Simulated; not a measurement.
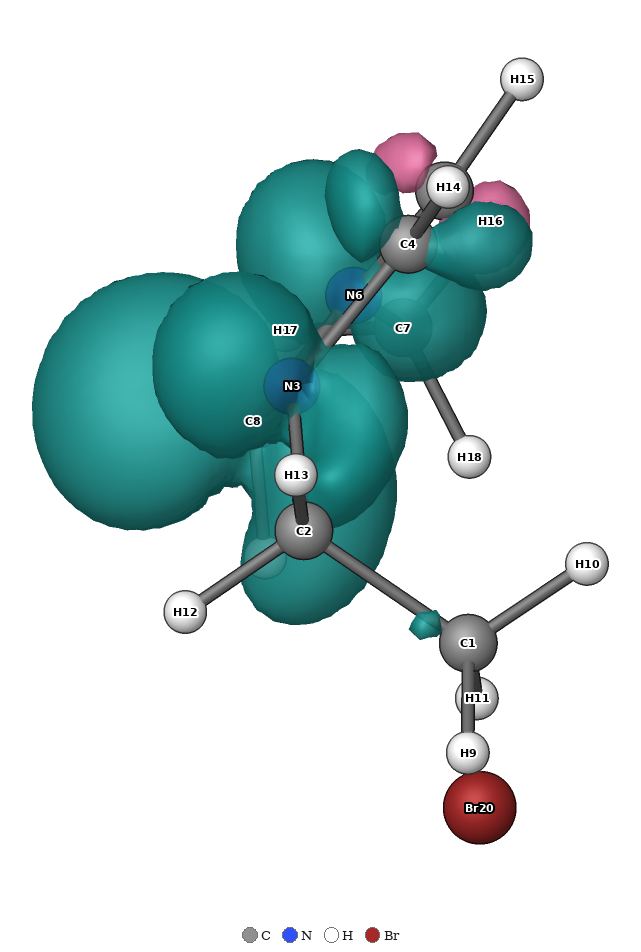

C6H11N2···Br (SMILES CCn1cc[n+](C)c1.[Br-]) (charge −1, doublet). Isosurfaces of the spin density (α minus β) at +0.02 (teal) and −0.02 e/Å³ (pink), seen at an oblique angle.

Geometry: r2SCAN-D4/def2-SVP; the highest occupied orbital lies above zero, a sign that basis and functional describe the outermost electron poorly.

The calculation used an electronic-structure code, UKS PBE0-D4/def2-TZVP.

```tsv
atom	x (Å)	y (Å)	z (Å)
C	2.2747	0.4291	0.4666
C	1.9061	-0.3692	-0.7832
N	0.5221	-0.8082	-0.8202
C	0.0394	-1.7707	0.0764
C	-1.2411	-1.4514	0.4126
N	-1.6079	-0.2959	-0.2492
C	-2.6259	0.6299	0.1851
C	-0.5226	0.1431	-1.0572
H	3.3273	0.7596	0.4218
H	2.1475	-0.1920	1.3696
H	1.6304	1.3240	0.5714
H	2.0775	0.2413	-1.6879
H	2.5470	-1.2670	-0.8830
H	0.6312	-2.6471	0.3430
H	-1.9541	-2.0022	1.0278
H	-3.3187	0.1150	0.8702
H	-3.2014	0.9979	-0.6846
H	-2.1674	1.5113	0.6825
H	-0.2685	1.2151	-0.9629
Br	-0.1955	3.4374	0.7012
```

Question: Where is the unpaired spin?

Answer: The unpaired spin (1 electron) lies mostly on C8 (about 0.5), N3 (about 0.2) and N6 (about 0.2), in electrons by Hirshfeld's partition.

The PBE0-D4/def2-TZVP single point behind this (20 atoms in its input) took 39 s of wall time on 4 threads of Arm Neoverse V2. Launch command: `dft run in.yaml --threads 4 --pin off --events-out ev --progress --plain --max-ram 6963MiB`. The host was shared, and the program was a development build.
